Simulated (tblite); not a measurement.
# CH6BFP− (SMILES C[BH-](F)P): GFN2-xTB

Aim: a geometry optimisation of CH6BFP−. Input form: a Python script.

Program for the calculation: tblite 0.8.0.

6 further runs of the same task are left out: 6 set aside as unsound or not needed.

### 1 The molecule

The species is CH6BFP− (10 atoms), meant as a singlet with charge -1. SMILES: `C[BH-](F)P`. Geometry: relaxed at GFN2-xTB. This is one conformer, not always the lowest. The run starts from this shape.

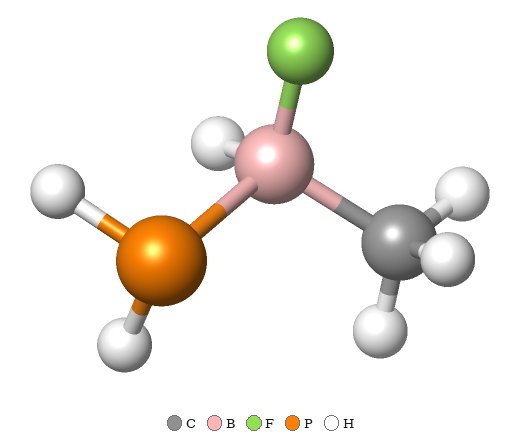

Viewed from a chosen angle; carbon grey, boron pink, fluorine green, phosphorus orange, hydrogen white.

### 2 A structure relaxation at GFN2-xTB

input.xyz reads:

```xyz
10

C     -0.321450     1.296220     0.205250
B     -0.129230    -0.297960     0.514880
F      0.467240    -0.493980     1.794900
P      1.145940    -1.093890    -0.874400
H     -0.999480     1.759860     0.925650
H     -0.738230     1.461120    -0.790340
H      0.625120     1.835740     0.256900
H     -1.164760    -0.928070     0.466700
H      0.229400    -1.115690    -1.912820
H      0.885460    -2.423360    -0.586720
```

job.py reads:

```python
"""GFN2-xTB geometry optimisation"""
import json
import numpy as np
from tblite.interface import Calculator
from tblite.interface import symbols_to_numbers
from scipy.optimize import minimize

symbols = list(map(str, np.loadtxt("input.xyz", skiprows=2, usecols=0, dtype=str, ndmin=1)))
numbers = np.array(symbols_to_numbers(symbols))
positions = np.loadtxt("input.xyz", skiprows=2, usecols=(1, 2, 3), ndmin=2) / 0.529177210903

xtb = Calculator("GFN2-xTB", numbers, positions, charge=-1, uhf=0)
xtb.set("verbosity", 0)
xtb.set("accuracy", 0.01)
last, frames, energies, grads = [None], [], [], []

def fun(x):
    xtb.update(x.reshape(-1, 3))
    last[0] = xtb.singlepoint(last[0])
    return float(last[0].get('energy')), last[0].get('gradient').ravel()

def show(x):
    e, g = fun(x)
    frames.append(x.reshape(-1, 3).tolist())
    energies.append(e)
    grads.append(g.reshape(-1, 3).tolist())
    print(f"{len(energies) - 1:4d} {e:16.9f} {np.abs(g).max():12.3e} {np.linalg.norm(g):12.3e}")

print("step      energy/Eh       max grad     grad norm")
show(positions.ravel())
opt = minimize(fun, positions.ravel(), jac=True, method="BFGS", callback=show, options={"gtol": 3e-05, "maxiter": 500})
print("converged:", opt.success, "-", opt.message)
fun(opt.x)
sp = last[0]
final = opt.x.reshape(-1, 3)
print("final geometry (angstrom)")
for s, p in zip(symbols, final * 0.529177210903):
    print(f"{s:<2} {p[0]:12.6f} {p[1]:12.6f} {p[2]:12.6f}")
print(f"Total energy: {sp.get('energy') * 2625.4996:.8f} kJ/mol")
eps = np.atleast_2d(sp.get("orbital-energies")) * 27.211386
occ = np.atleast_2d(sp.get("orbital-occupations"))
filled = occ.sum(axis=0) if eps.shape[0] == 1 else occ[0]
homo = np.nonzero(filled > 0.5)[0].max()
print("  MO   occupation   energy/eV")
for i in range(max(0, homo - 4), min(eps.shape[1], homo + 5)):
    print(f"{i + 1:4d} {filled[i]:10.4f} {eps[0, i]:12.4f}")
mu = sp.get("dipole") * 2.541746
print(f"Dipole moment: {np.linalg.norm(mu):.4f} D, components " + " ".join(f"{c:.4f}" for c in mu))
q = sp.get("charges")
print("Charges:", " ".join(f"{s}{i + 1}={c:+.4f}" for i, (s, c) in enumerate(zip(symbols, q))))
out = {k: np.asarray(sp.get(k)).tolist() for k in ("energy", "gradient", "charges", "dipole", "orbital-energies", "orbital-occupations")}
out.update(symbols=symbols, positions=(positions * 0.529177210903).tolist(), final=final.tolist(), frames=frames, step_energies=energies, grads=grads, success=bool(opt.success))
json.dump(out, open("results.json", "w"))
```

Command:

```bash
python job.py
```

The program printed:

```text
step      energy/Eh       max grad     grad norm
   0    -13.941605885    2.539e-04    3.794e-04
   1    -13.941606003    1.737e-04    2.507e-04
   2    -13.941606110    4.350e-05    1.231e-04
   3    -13.941606126    4.931e-05    1.101e-04
   4    -13.941606151    4.483e-05    8.618e-05
   5    -13.941606171    3.363e-05    7.955e-05
   6    -13.941606179    2.916e-05    7.535e-05
converged: True - Optimization terminated successfully.
final geometry (angstrom)
C     -0.321472     1.296107     0.205372
B     -0.129093    -0.298224     0.514271
F      0.467306    -0.494031     1.794888
P      1.146077    -1.094154    -0.874545
H     -0.999668     1.760017     0.925433
H     -0.738074     1.461019    -0.790308
H      0.625025     1.835795     0.257037
H     -1.164937    -0.927868     0.467121
H      0.229345    -1.115383    -1.912585
H      0.885501    -2.423288    -0.586685
Total energy: -36603.68144618 kJ/mol
  MO   occupation   energy/eV
   9     2.0000      -7.1008
  10     2.0000      -6.8543
  11     2.0000      -6.4455
  12     2.0000      -5.4099
  13     2.0000      -4.5810
  14     0.0000      -0.3431
  15     0.0000       1.0420
  16     0.0000       3.9405
  17     0.0000       4.9522
Dipole moment: 4.1364 D, components -2.8929 2.5903 -1.4252
Charges: C1=-0.1601 B2=+0.3588 F3=-0.4402 P4=-0.4780 H5=-0.0288 H6=-0.0323 H7=-0.0171 H8=-0.2155 H9=-0.0005 H10=+0.0137
```

It took 1.2 s on 1 thread of Intel Xeon at 2.50GHz (Skylake/Cascade Lake), shared host; peak memory 0.081 GiB.

Step by step:

```csv
step,energy from the first frame kept (eV),largest force (eV/Å)
0,0.0000,0.0133
1,0.0000,0.0092
2,0.0000,0.0029
3,0.0000,0.0026
4,0.0000,0.0023
5,0.0000,0.0022
6,0.0000,0.0023
```

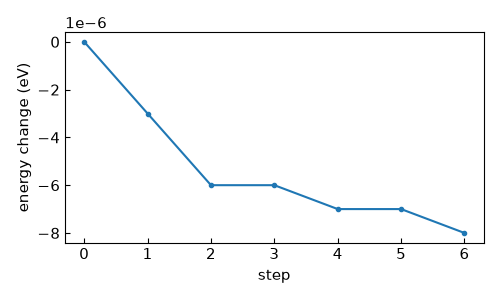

Energy along the run.

### 3 Outcome

Level: GFN2-xTB.

| quantity | value |
| --- | --- |
| total energy at the end | -13.94161 Eh |
| HOMO energy | -4.58 eV |
| LUMO energy | -0.34 eV |
| HOMO–LUMO gap | 4.24 eV |

**Reading.** At the final geometry: Bond lengths: C1–B2 1.635 Å, B2–F3 1.426 Å, B2–P4 2.047 Å, C1–H5 1.093 Å, C1–H6 1.092 Å, C1–H7 1.091 Å, B2–H8 1.213 Å, P4–H9 1.385 Å, P4–H10 1.385 Å. Some angles: C1–B2–F3 110.6°, C1–B2–P4 108.9°, F3–B2–P4 107.2°, C1–B2–H8 113.5°, F3–B2–H8 108.7°, P4–B2–H8 107.7°, B2–C1–H5 111.3°, B2–C1–H6 111.4°, B2–C1–H7 111.8°, B2–P4–H9 95.9°. The optimisation took 6 steps and changed the energy by -0.000 eV.
